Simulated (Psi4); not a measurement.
Run report: AuBr, property calculation

- system: AuBr, SMILES [Br][Au]
- method: CAM-B3LYP/def2-TZVP, RKS, core potentials def2 (Psi4 1.11)

The geometry comes from this level: PBE0-D4/def2-TZVP.

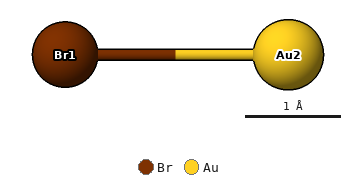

**Figure 1.** The input geometry (ball-and-stick view, seen on its broad side; atoms are numbered from 1 in the order of the input). Sticks mark near contacts. Bond lengths as drawn: Au–Br 2.35 Å.

### The input (job.py)
```python
import psi4

psi4.set_memory('1600 MB')
psi4.set_num_threads(1)
psi4.core.set_output_file('psi4.out', False)

mol = psi4.geometry("""
0 1
Br     1.91826099    -0.72735559     0.95676834
Au    -1.86270304     0.61359407    -0.94902046
units au
symmetry c1
""")

psi4.set_options({
    'basis': 'def2-TZVP',
    'reference': 'rks',
    'puream': True,
    'scf_type': 'pk',
    'dft_radial_points': 15,
    'dft_spherical_points': 26,
})

energy_value, wavefunction = psi4.energy("cam-b3lyp", return_wfn=True)
psi4.oeprop(wavefunction, "DIPOLE", "QUADRUPOLE", "MULLIKEN_CHARGES", "LOWDIN_CHARGES")
print(f'total energy {energy_value:.8f} hartree = {energy_value * 27.211386:.5f} eV')
```

Launched with:
```bash
python job.py
```

### The program's output
```
=> Loading Basis Set <=

    Name: DEF2-TZVP
    Role: ORBITAL
    Keyword: BASIS

    !!!  WARNING: ECP capability is in beta. Please check occupations closely.  !!!

         ---------------------------------------------------------
                                   SCF
                              RKS Reference
                        1 Threads,   1525 MiB Core
         ---------------------------------------------------------

  ==> Geometry <==

    Molecular point group: c1
    Full point group: C_inf_v

    Geometry (in Bohr), charge = 0, multiplicity = 1:

       Center              X                  Y                   Z               Mass
    ------------   -----------------  -----------------  -----------------  -----------------
         BR           0.000000000000    -0.000000000000     3.170900519109    78.918337600000
         AU          -0.000000000000     0.000000000000    -1.270480565308   196.966568790000

  Running in c1 symmetry.

  Rotational constants: A = ************  B =      0.05416  C =      0.05416 [cm^-1]
  Rotational constants: A = ************  B =   1623.81426  C =   1623.81426 [MHz]
  Nuclear repulsion =  149.728201061889820

  Charge       = 0
  Multiplicity = 1
  Electrons    = 54
  Nalpha       = 27
  Nbeta        = 27

  ==> Algorithm <==

  SCF Algorithm Type is PK.
  DIIS enabled.
  MOM disabled.
  Fractional occupation disabled.
  Guess Type is SAD.
  Energy threshold   = 1.00e-06
  Density threshold  = 1.00e-06
  Integral threshold = 1.00e-12

  ==> Primary Basis <==

  Basis Set: DEF2-TZVP
    Blend: DEF2-TZVP
    Number of shells: 30
    Number of basis functions: 88
    Number of Cartesian functions: 101
    Spherical Harmonics?: true
    Max angular momentum: 3

  Core potential: DEF2-TZVP
    Number of shells: 4
    Number of ECP primitives: 14
    Number of ECP core electrons: 60
    Max angular momentum: 3

  ==> DFT Potential <==

   => LibXC <=

    Version 7.1.2

   => Composite Functional: CAM-B3LYP <=

    CAM-B3LYP Hyb-GGA Exchange-Correlation Functional

    Deriv               =              1
    GGA                 =           TRUE
    Meta                =          FALSE

    Exchange Hybrid     =           TRUE
    MP2 Hybrid          =          FALSE

   => Exchange Functionals <=

    0.3500         Becke 88 [omega = 0.3300]
    0.4600   Short-range recipe for B88 functional - erf [omega = 0.3300]

   => Exact (HF) Exchange <=

    0.4600            HF,LR [omega = 0.3300]
    0.1900               HF

   => Correlation Functionals <=

    0.1900   Vosko, Wilk & Nusair (VWN5)
    0.8100   Lee, Yang & Parr

   => LibXC Density Thresholds  <==

    XC_HYB_GGA_XC_CAM_B3LYP:  1.00E-14

   => Molecular Quadrature <=

    Radial Scheme          =       TREUTLER
    Pruning Scheme         =           NONE
    Nuclear Scheme         =       TREUTLER

    Blocking Scheme        =         OCTREE
    BS radius alpha        =              1
    Pruning alpha          =              1
    Radial Points          =             15
    Spherical Points       =             26
    Total Points           =            751
    Total Blocks           =             10
    Max Points             =             95
    Max Functions          =             88
    Weights Tolerance      =       1.00E-15

  ==> Integral Setup <==

  Using in-core PK algorithm.
   Calculation information:
      Number of atoms:                   2
      Number of AO shells:              30
      Number of primitives:             61
      Number of atomic orbitals:       101
      Number of basis functions:        88

      Integral cutoff                 1.00e-12
      Number of threads:                 1

  Performing in-core PK
  Using 23008458 doubles for integral storage.
  We computed 99306 shell quartets total.
  Whereas there are 108345 unique shell quartets.

  Computing range-separated integrals for PK
  We computed 99306 wK shell quartets total.
  Whereas there are 108345 wK unique shell quartets.

  ==> DiskJK: Disk-Based J/K Matrices <==

    J tasked:                  Yes
    K tasked:                  Yes
    wK tasked:                 Yes
    Omega:               3.300E-01
    Memory [MiB]:             1142
    Schwarz Cutoff:          1E-12

  Cached 100.0% of DFT collocation blocks in 0.002 [GiB].

  Minimum eigenvalue in the overlap matrix is 1.2964219620E-02.
  Reciprocal condition number of the overlap matrix is 3.3745291474E-03.
    Using symmetric orthogonalization.

  ==> Pre-Iterations <==

  SCF Guess: Superposition of Atomic Densities via on-the-fly atomic UHF (no occupation information).

   -------------------------
    Irrep   Nso     Nmo
   -------------------------
     A         88      88
   -------------------------
    Total      88      88
   -------------------------

  ==> Iterations <==

                        Total Energy        Delta E     RMS |[F,P]|

   @RKS iter SAD: -2708.63970363158114   -2.70864e+03   0.00000e+00
   @RKS iter   1: -2710.02803910549756   -1.38834e+00   1.77516e-02 ADIIS/DIIS
   @RKS iter   2: -2709.78591131376197    2.42128e-01   1.92725e-02 ADIIS/DIIS
   @RKS iter   3: -2710.44464303991663   -6.58732e-01   2.28273e-03 ADIIS/DIIS
   @RKS iter   4: -2710.46281754242909   -1.81745e-02   7.30953e-04 ADIIS/DIIS
   @RKS iter   5: -2710.46454852592979   -1.73098e-03   2.85962e-04 ADIIS/DIIS
   @RKS iter   6: -2710.46481474224629   -2.66216e-04   5.15611e-05 DIIS
   @RKS iter   7: -2710.46487207579275   -5.73335e-05   3.26548e-05 DIIS
   @RKS iter   8: -2710.46488396560517   -1.18898e-05   8.50199e-06 DIIS
   @RKS iter   9: -2710.46488577217042   -1.80657e-06   2.38501e-06 DIIS
   @RKS iter  10: -2710.46488585417137   -8.20010e-08   4.31452e-07 DIIS
  Energy and wave function converged.

  ==> Post-Iterations <==

   Electrons on quadrature grid:
      Ntotal   =   53.8064815398 ; deviation = -1.935e-01

    Orbital Energies [Eh]
    ---------------------

    Doubly Occupied:

       1A   -483.585731     2A    -62.371249     3A    -56.279331
       4A    -56.276583     5A    -56.276583     6A     -8.728646
       7A     -6.593714     8A     -6.578209     9A     -6.578209
      10A     -4.238180    11A     -2.698518    12A     -2.686473
      13A     -2.686473    14A     -2.679343    15A     -2.679325
      16A     -2.454669    17A     -2.430233    18A     -2.430233
      19A     -0.828056    20A     -0.474763    21A     -0.432460
      22A     -0.432460    23A     -0.403341    24A     -0.403132
      25A     -0.358357    26A     -0.327013    27A     -0.327013

    Virtual:

      28A     -0.105795    29A      0.019774    30A      0.019774
      31A      0.074589    32A      0.159018    33A      0.271234
      34A      0.300708    35A      0.302774    36A      0.314504
      37A      0.325679    38A      0.325679    39A      0.330170
      40A      0.330170    41A      0.409094    42A      0.418537
      43A      0.448701    44A      0.448701    45A      0.497980
      46A      0.675422    47A      0.675422    48A      0.680620
      49A      1.053525    50A      1.220777    51A      1.373808
      52A      1.373808    53A      1.414220    54A      1.420360
      55A      1.464347    56A      1.464347    57A      1.507919
      58A      1.511212    59A      1.554008    60A      1.558410
      61A      1.561583    62A      1.588128    63A      1.588128
      64A      1.591017    65A      1.591017    66A      1.623901
      67A      1.623901    68A      1.668547    69A      1.679751
      70A      1.693359    71A      1.693359    72A      1.702171
      73A      1.721207    74A      1.917570    75A      1.917570
      76A      2.198201    77A      2.427290    78A      4.060663
      79A      4.061412    80A      4.114035    81A      4.114035
      82A      4.195489    83A      7.316914    84A     23.853691
      85A     23.853691    86A     27.486341    87A     44.042884
      88A    202.353201

    Final Occupation by Irrep:
              A
    DOCC [    27 ]
    NA   [    27 ]
    NB   [    27 ]

  @RKS Final Energy: -2710.46488585417137

   => Energetics <=

    Nuclear Repulsion Energy =            149.7282010618898198
    One-Electron Energy =               -4120.2979145644903838
    Two-Electron Energy =                1341.2127389170068454
    DFT Exchange-Correlation Energy =     -81.1079112685767996
    Empirical Dispersion Energy =           0.0000000000000000
    VV10 Nonlocal Energy =                  0.0000000000000000
    Total Energy =                      -2710.4648858541704612

Computation Completed

Properties will be evaluated at   0.000000,   0.000000,   0.000000 [a0]

Properties computed using the SCF density matrix

 Multipole Moments:

 ------------------------------------------------------------------------------------
     Multipole            Electronic (a.u.)      Nuclear  (a.u.)        Total (a.u.)
 ------------------------------------------------------------------------------------

 L = 1.  Multiply by 2.5417464519 to convert [e a0] to [Debye]
 Dipole X            :          0.0000039            0.0000000            0.0000039
 Dipole Y            :         -0.0000003           -0.0000000           -0.0000003
 Dipole Z            :        -88.4387133           86.8423874           -1.5963259
 Magnitude           :                                                    1.5963259

 ------------------------------------------------------------------------------------

	total time  =          2 seconds =       0.03 minutes

Properties will be evaluated at   0.000000,   0.000000,   0.000000 [a0]
OEProp: No title given, name of density matrix used for the following properties is 'SCF density'

 Multipole Moments:

 ------------------------------------------------------------------------------------
     Multipole            Electronic (a.u.)      Nuclear  (a.u.)        Total (a.u.)
 ------------------------------------------------------------------------------------

 L = 1.  Multiply by 2.5417464519 to convert [e a0] to [Debye]
 Dipole X            :          0.0000039            0.0000000            0.0000039
 Dipole Y            :         -0.0000003           -0.0000000           -0.0000003
 Dipole Z            :        -88.4387133           86.8423874           -1.5963259
 Magnitude           :                                                    1.5963259

 L = 2.  Multiply by 1.3450342976 to convert [e a0^2] to [Debye ang]
 Quadrupole XX       :        -31.2518501            0.0000000          -31.2518501
 Quadrupole XY       :         -0.0000004           -0.0000000           -0.0000004
 Quadrupole XZ       :         -0.0000006            0.0000000           -0.0000006
 Quadrupole YY       :        -31.2518597            0.0000000          -31.2518597
 Quadrupole YZ       :          0.0000001           -0.0000000            0.0000001
 Quadrupole ZZ       :       -411.6699879          382.5796500          -29.0903378
 Traceless XX        :        126.8060491         -127.5265500           -0.7205009
 Traceless YY        :        126.8060395         -127.5265500           -0.7205105
 Traceless ZZ        :       -253.6120886          255.0531000            1.4410114

 ------------------------------------------------------------------------------------
  Mulliken Charges: (a.u.)
   Center  Symbol    Alpha    Beta     Spin     Total
       1    BR    17.69401 17.69401  0.00000 -0.38801
       2    AU     9.30599  9.30599  0.00000  0.38801

   Total alpha = 27.00000, Total beta = 27.00000, Total charge = -0.00000

  Lowdin Charges: (a.u.)
   Center  Symbol    Alpha    Beta     Spin     Total
       1    BR    17.55124 17.55124  0.00000 -0.10247
       2    AU     9.44876  9.44876  0.00000  0.10247

  Total alpha = 27.00000, Total beta = 27.00000, Total charge =  0.00000
```

### Standard output
```
total energy -2710.46488585 hartree = -73755.50625 eV
```

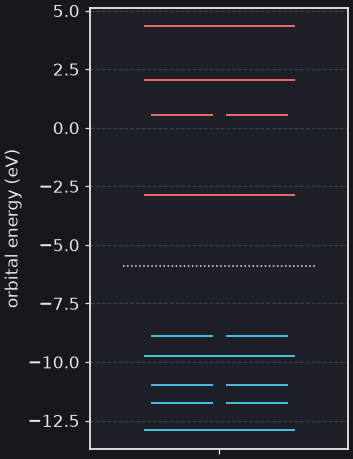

**Figure 2.** Orbital energies near the frontier; the dotted line parts filled from empty levels, and levels within 0.02 eV of each other stand side by side. Highest filled −8.90 eV, lowest empty −2.88 eV, 6.02 eV apart.

### Summary

| quantity | value |
| --- | --- |
| outcome | converged |
| total energy | −2710.464886 hartree |
| basis functions | 88 |
| HOMO | −8.90 eV |
| LUMO | −2.88 eV |
| dipole moment | 4.06 D |
| hardware | 1 thread of AMD EPYC (Zen 5), 16 GiB of memory available, shared host |
| wall time | 3.3 s |
| peak memory | 0.4 GiB |

### Remarks

These settings are looser than, or depart from, a standard set-up, so the numbers are not reference values for this system.
